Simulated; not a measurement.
Geometry relaxation, with input and output: SbSi62 (part 4 of 4)

SbSi62 (defect cell, 63 atoms in the cell); DFT PBE-D3(BJ), scalar-relativistic, plane waves, PAW, PAW set soft_1, spin-polarised; cutoff 420 eV, 1×1×1 k-mesh, Gaussian smearing of 0.02 eV, collinear spins. It belongs to a series of runs on one base structure; here: end point A relaxed.

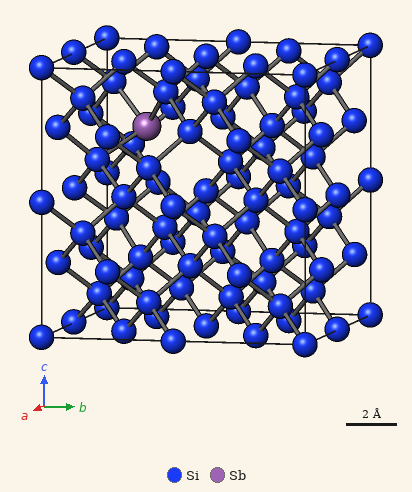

**Figure 1.** The geometry at step 3 of the log (ball-and-stick view of the cell of the calculation, seen slightly off an axis).

Trajectory as extended XYZ (Å, eV, eV/Å), 3 of the 6 frames kept, from step=1 to step=6
```
63
Lattice="10.8600 0.0000 0.0000 0.0000 10.8600 0.0000 0.0000 0.0000 10.8600" Properties=species:S:1:pos:R:3:forces:R:3 step=1 energy=-45912.92335
Si    5.4380    0.0368   -0.0260    0.2076  -0.8511   0.4533
Si    6.7976    1.3733    1.3516   -0.1620  -0.2200  -0.0562
Si    8.1671    2.6905    0.0212   -0.3137   0.5729  -0.3290
Si    9.4923    4.0739    1.3174    0.1671  -0.1739   0.8545
Si    8.0995    0.0067    2.7392    0.7317  -0.3536  -0.5066
Si    9.5501    1.3176    4.0425   -0.8178   0.4488   0.7513
Si    0.0171    0.0084    0.0409   -0.2648  -0.5403  -0.6760
Si    1.3689    1.3180    1.3337    0.0670   0.5730   0.5489
Si    2.7129    2.6993    0.0097    0.1709   0.1009  -0.0976
Si    4.0825    4.0691    1.3433   -0.3603   0.0843   0.0196
Si    5.3547    5.4630   -0.0002    1.6919  -0.8846   0.4198
Si    6.7885    6.8294    1.3897    0.2743  -0.5422  -0.8091
Si    8.1899    8.1593   -0.0295   -0.5783  -0.0260   0.2881
Si    9.5415    9.4633    1.3447   -0.6158   0.6977   0.3962
Si    2.6697    0.0167    2.7580    0.8152  -0.2287  -0.3006
Si    4.0858    1.3606    4.1151   -0.3804   0.8445  -0.5348
Si    5.4365    2.7376    2.6535   -0.0684  -0.3107   0.6979
Si    6.8035    4.0468    4.0500   -0.3581   0.2359   0.4185
Si    8.1648    5.4881    2.7376   -0.1095  -0.4607  -0.2769
Si    9.5010    6.8087    4.0981    0.1588  -0.0071   0.5462
Si    5.4263    0.0588    5.4319   -0.1784  -1.1059   0.0296
Si    6.7411    1.3101    6.8277    1.6182  -0.7469  -0.8941
Si    8.0883    2.7195    5.5114    0.8043  -0.1789  -0.7372
Si    9.5339    4.1353    6.7535   -0.3700  -1.1577   0.9009
Si    8.1487    0.0129    8.1572   -0.0699  -0.5141  -0.1262
Si    9.4805    1.3319    9.5426    0.5240   0.1723  -0.1601
Si    0.0178    5.3935    0.0126    0.0804   0.8868  -0.2832
Si    1.3646    6.8509    1.3648    0.0443  -1.0214   0.0625
Si    2.7244    8.1318    0.0054   -0.1290   0.5748  -0.2061
Si    4.0870    9.4988    1.3536   -0.1470   0.3385   0.2374
Si    0.0115    2.6866    2.7109   -0.1929   0.3496  -0.5858
Si    1.3234    4.0688    4.0657    0.6530   0.1398  -0.3149
Si    2.7819    5.4634    2.7261   -0.9085  -0.2568  -0.1280
Si    4.0733    6.7952    4.1086    0.4448   0.0432  -0.0669
Si    5.4560    8.1334    2.7032   -0.5483   0.4406   0.4351
Si    6.7777    9.4987    4.0826   -0.1741   0.1367   0.2207
Si    0.0161   -0.0123    5.4263   -0.2401  -0.1929   0.2748
Si    1.3656    1.3528    6.7835   -0.1622   0.2776   0.0003
Si    2.6518    2.7453    5.4341    0.4124   0.0258  -0.2017
Si    5.4328    5.4516    5.4420   -0.0255  -0.2247  -0.2145
Si    6.7621    6.8093    6.8130   -0.0514  -0.6593   0.2866
Si    8.1024    8.1642    5.4893    0.1821  -0.1811  -0.8139
Si    9.4724    9.4718    6.7927    0.4682   0.4757   0.3309
Si    2.7249    0.0286    8.0940   -0.0094  -0.4547   0.4206
Si    4.0925    1.3342    9.5241   -1.8858  -1.4253   1.4536
Sb    5.4261    2.7315    8.2182   -2.2550   0.8771  -3.0506
Si    6.8068    4.0462    9.4471    2.1415   2.2268   3.1757
Si    8.1645    5.4256    8.1537    0.0206   0.4468  -0.4049
Si    9.5179    6.8353    9.4824   -0.1402  -1.3108   0.7174
Si   -0.0090    8.1424    2.7164    0.2846   0.2383   0.4818
Si    1.3867    9.5096    4.1197   -0.5137  -0.2181  -0.5139
Si    0.0378    5.3970    5.4587   -0.5679   0.3279  -1.1049
Si    1.3227    6.7238    6.7577    0.9059   0.9886   0.5744
Si    2.7377    8.1738    5.4283   -0.6798  -0.8555   0.0635
Si    4.0322    9.4919    6.7436    0.8844   0.4780   0.6288
Si    0.0309    2.6841    8.1712   -0.6007   0.3561  -0.3171
Si    1.3821    4.0598    9.4982    0.2666  -0.0170  -0.1920
Si    2.7381    5.5094    8.1792   -0.4332  -0.5780  -0.4382
Si    4.0799    6.7404    9.5611   -0.1860   1.2818  -0.8699
Si    5.4344    8.1663    8.1625   -0.8390  -0.4389  -0.2789
Si    6.7728    9.4637    9.4710    0.4220   0.8151   0.5231
Si   -0.0333    8.1033    8.1569    0.5924   0.5950  -0.8067
Si    1.3433    9.4960    9.4764    0.3030   0.0853   0.0850
63
Lattice="10.8600 0.0000 0.0000 0.0000 10.8600 0.0000 0.0000 0.0000 10.8600" Properties=species:S:1:pos:R:3:forces:R:3 step=3 energy=-45915.42209
Si    5.4476   -0.0275    0.0270    0.0869  -0.0189   0.0214
Si    6.7935    1.3588    1.3587    0.0196  -0.0293   0.0462
Si    8.1691    2.7163    0.0256   -0.0335  -0.0625  -0.0396
Si    9.5142    4.0730    1.3726   -0.0152   0.0278   0.0614
Si    8.1478    0.0031    2.7201    0.0312   0.0362  -0.0004
Si    9.5116    1.3568    4.0856    0.0169  -0.0165   0.0024
Si    0.0108   -0.0114    0.0050   -0.0224  -0.0123  -0.0374
Si    1.3561    1.3481    1.3678    0.0044   0.0335   0.0358
Si    2.7107    2.7116    0.0198    0.0201  -0.0342  -0.0145
Si    4.0763    4.0760    1.3574   -0.0126   0.0143   0.0267
Si    5.4362    5.4369    0.0139    0.0998  -0.0291   0.0697
Si    6.7918    6.7944    1.3675    0.0242  -0.0383  -0.0045
Si    8.1559    8.1481   -0.0020   -0.0253  -0.0150   0.0289
Si    9.5054    9.4997    1.3663   -0.0118   0.0061   0.0043
Si    2.7206    0.0163    2.7375    0.0241   0.0230  -0.0247
Si    4.0745    1.3936    4.1005   -0.0225  -0.0164  -0.0192
Si    5.4340    2.7196    2.7076   -0.0046  -0.0273   0.0646
Si    6.7680    4.0593    4.0988   -0.0352  -0.0021   0.0548
Si    8.1434    5.4482    2.7351   -0.0141  -0.0380  -0.0151
Si    9.4983    6.7935    4.1046    0.0039  -0.0133  -0.0094
Si    5.4186   -0.0001    5.4265    0.0788  -0.0641   0.0247
Si    6.8393    1.2894    6.7564   -0.0075   0.0569  -0.1103
Si    8.1536    2.7122    5.4405    0.0164  -0.0041  -0.0238
Si    9.5139    4.0713    6.7914   -0.0452  -0.0387   0.0165
Si    8.1673   -0.0108    8.1617   -0.0117   0.0210   0.0707
Si    9.5096    1.3547    9.5232    0.0649   0.0078  -0.0138
Si    0.0264    5.4217   -0.0049    0.0112   0.0149  -0.0160
Si    1.3631    6.7942    1.3598   -0.0118  -0.0342  -0.0045
Si    2.7125    8.1610    0.0030    0.0004   0.0103  -0.0016
Si    4.0737    9.4984    1.3856   -0.0465  -0.0170   0.0144
Si   -0.0021    2.7094    2.7115    0.0060   0.0057   0.0158
Si    1.3598    4.0757    4.0612    0.0073   0.0225   0.0068
Si    2.7233    5.4394    2.7161   -0.0426  -0.0242  -0.0557
Si    4.0746    6.7777    4.0940   -0.0239  -0.0004  -0.0109
Si    5.4378    8.1423    2.7225   -0.0339   0.0002   0.0273
Si    6.7800    9.5061    4.0760   -0.0002  -0.0225   0.0047
Si    0.0076   -0.0028    5.4394   -0.0079   0.0342   0.0010
Si    1.3748    1.3826    6.7871    0.0123   0.0206   0.0168
Si    2.7111    2.7677    5.4321    0.1098   0.0182  -0.0060
Si    5.4001    5.4184    5.4459   -0.0241  -0.0368  -0.0107
Si    6.7534    6.7610    6.8103   -0.0118  -0.0398   0.0275
Si    8.1176    8.1491    5.4454    0.0187  -0.0288  -0.0679
Si    9.5044    9.4866    6.8049    0.0314   0.0140   0.0056
Si    2.7101   -0.0037    8.1299    0.0046  -0.0159   0.1008
Si    4.0272    1.2734    9.5875   -0.1096   0.0241  -0.0229
Sb    5.2100    2.9258    7.9590   -0.1784   0.1345  -0.2360
Si    6.8567    4.1190    9.5673   -0.0115   0.1246  -0.0143
Si    8.1665    5.4404    8.1438   -0.0039  -0.0243   0.0686
Si    9.5231    6.7831    9.5128   -0.0107  -0.0506   0.0138
Si   -0.0028    8.1460    2.7249    0.0014   0.0085  -0.0094
Si    1.3625    9.5067    4.0814   -0.0233  -0.0223  -0.0309
Si    0.0066    5.4151    5.4296   -0.0399   0.0223  -0.0195
Si    1.3672    6.7640    6.7766    0.0287   0.0527   0.0508
Si    2.7122    8.1449    5.4329   -0.0178  -0.0116  -0.0151
Si    4.0696    9.4973    6.7836    0.0347   0.0112   0.0388
Si    0.0028    2.7117    8.1512    0.0202   0.0165  -0.0160
Si    1.3964    4.0596    9.4768   -0.0118   0.0205  -0.0039
Si    2.7445    5.4538    8.1337    0.0079  -0.0808  -0.0494
Si    4.0798    6.7820    9.5215   -0.0136   0.0797  -0.0448
Si    5.4228    8.1475    8.1566   -0.0063  -0.0158  -0.0279
Si    6.7920    9.4973    9.5003    0.0401  -0.0090   0.0597
Si    0.0016    8.1255    8.1383    0.0661   0.0444  -0.0392
Si    1.3552    9.4940    9.4835   -0.0012  -0.0123   0.0347
63
Lattice="10.8600 0.0000 0.0000 0.0000 10.8600 0.0000 0.0000 0.0000 10.8600" Properties=species:S:1:pos:R:3:forces:R:3 step=6 energy=-45915.46053
Si    5.4563   -0.0178    0.0241   -0.0014   0.0031  -0.0002
Si    6.8040    1.3536    1.3675   -0.0016  -0.0017   0.0072
Si    8.1496    2.7068   -0.0028    0.0019   0.0014  -0.0030
Si    9.4939    4.0686    1.3624   -0.0015  -0.0087   0.0076
Si    8.1577    0.0006    2.7286    0.0013   0.0000   0.0011
Si    9.5229    1.3586    4.0864   -0.0014  -0.0066  -0.0038
Si    0.0063   -0.0042    0.0108    0.0093   0.0018  -0.0016
Si    1.3530    1.3622    1.3728   -0.0078  -0.0017   0.0082
Si    2.7137    2.7147    0.0198    0.0051   0.0029  -0.0022
Si    4.0786    4.0672    1.3742   -0.0078   0.0033  -0.0013
Si    5.4371    5.4339    0.0299    0.0008  -0.0011  -0.0043
Si    6.7921    6.7899    1.3786   -0.0020   0.0057   0.0091
Si    8.1559    8.1411    0.0085    0.0040  -0.0041  -0.0050
Si    9.5068    9.4985    1.3697   -0.0037  -0.0007   0.0043
Si    2.7142    0.0103    2.7238   -0.0019   0.0046   0.0068
Si    4.0872    1.3542    4.0924   -0.0006  -0.0037  -0.0048
Si    5.4385    2.7032    2.7220    0.0036   0.0054  -0.0006
Si    6.7597    4.0563    4.1106   -0.0067  -0.0039   0.0007
Si    8.1348    5.4325    2.7380   -0.0018   0.0098   0.0007
Si    9.5080    6.7752    4.0955   -0.0023  -0.0014  -0.0008
Si    5.4392   -0.0237    5.4335   -0.0002   0.0051  -0.0013
Si    6.8268    1.3146    6.7453   -0.0013  -0.0040  -0.0006
Si    8.1607    2.7142    5.4349    0.0033   0.0003   0.0000
Si    9.5109    4.0685    6.8004   -0.0023   0.0029  -0.0019
Si    8.1566    0.0077    8.1634   -0.0035   0.0000   0.0013
Si    9.5238    1.3601    9.5107    0.0009  -0.0061   0.0059
Si    0.0160    5.4203   -0.0049    0.0100   0.0127  -0.0060
Si    1.3586    6.7852    1.3568   -0.0047   0.0031   0.0090
Si    2.7107    8.1486   -0.0018   -0.0019  -0.0023  -0.0062
Si    4.0663    9.4979    1.3706    0.0016  -0.0025   0.0038
Si   -0.0063    2.7244    2.7144    0.0052   0.0010   0.0013
Si    1.3639    4.0745    4.0795   -0.0021  -0.0001   0.0015
Si    2.7111    5.4311    2.7153    0.0054   0.0005   0.0004
Si    4.0588    6.7797    4.0896    0.0048  -0.0005  -0.0030
Si    5.4249    8.1434    2.7202    0.0016   0.0006  -0.0002
Si    6.7897    9.4874    4.0735    0.0006  -0.0025  -0.0022
Si    0.0182    0.0098    5.4453    0.0101   0.0085  -0.0090
Si    1.3998    1.3851    6.7940   -0.0011  -0.0001  -0.0003
Si    2.7474    2.7497    5.4193   -0.0108  -0.0151  -0.0003
Si    5.3912    5.4229    5.4424    0.0189   0.0097  -0.0062
Si    6.7594    6.7554    6.8092   -0.0049  -0.0032   0.0009
Si    8.1328    8.1327    5.4355   -0.0044  -0.0058  -0.0130
Si    9.4978    9.5021    6.7994    0.0004  -0.0037   0.0035
Si    2.7142   -0.0102    8.1545    0.0041   0.0018  -0.0078
Si    4.0312    1.2952    9.5750   -0.0005  -0.0045   0.0024
Sb    5.1402    2.9771    7.8813   -0.0066   0.0139  -0.0069
Si    6.8195    4.1221    9.5460   -0.0005  -0.0027   0.0059
Si    8.1602    5.4345    8.1547    0.0017  -0.0030  -0.0058
Si    9.5215    6.7839    9.5108    0.0035  -0.0011   0.0046
Si   -0.0005    8.1414    2.7231    0.0040   0.0031  -0.0053
Si    1.3586    9.5068    4.0797   -0.0030   0.0011  -0.0003
Si    0.0099    5.4203    5.4467    0.0055  -0.0028  -0.0026
Si    1.3704    6.7817    6.7920   -0.0060   0.0041  -0.0004
Si    2.7122    8.1538    5.4380    0.0015  -0.0065  -0.0039
Si    4.0791    9.4952    6.8014   -0.0076   0.0047  -0.0027
Si    0.0215    2.7183    8.1469   -0.0008   0.0041  -0.0009
Si    1.3982    4.0708    9.4819   -0.0014  -0.0002   0.0030
Si    2.7501    5.4497    8.1278   -0.0069  -0.0098   0.0046
Si    4.0868    6.7820    9.5177    0.0051  -0.0037   0.0091
Si    5.4387    8.1444    8.1618    0.0010   0.0014  -0.0024
Si    6.8033    9.4989    9.5114    0.0022  -0.0011   0.0050
Si   -0.0030    8.1458    8.1389   -0.0026   0.0024   0.0005
Si    1.3498    9.4939    9.5009   -0.0037  -0.0044   0.0080
```

Key numbers

| quantity | value |
| --- | --- |
| outcome | converged |
| electrons treated | 263 |
| free energy | −45915.4605 eV |
| Fermi energy | 6.822 eV |
| net moment of the cell | 1.00 μB |
| integrated absolute moment | 1.78 μB |
| final volume | 1280.82 Å³ |
| largest force (length of the vector) at the end | 0.022 eV/Å |
| hardware | 4 threads of Arm Neoverse V2, 24 GiB of memory available, shared host |
| wall time | 100 s (CPU time 6.5 min) |
| peak memory | 1.7 GiB |

Remarks

The k-point mesh may be coarse for a cell of this size, so the results may not be converged.
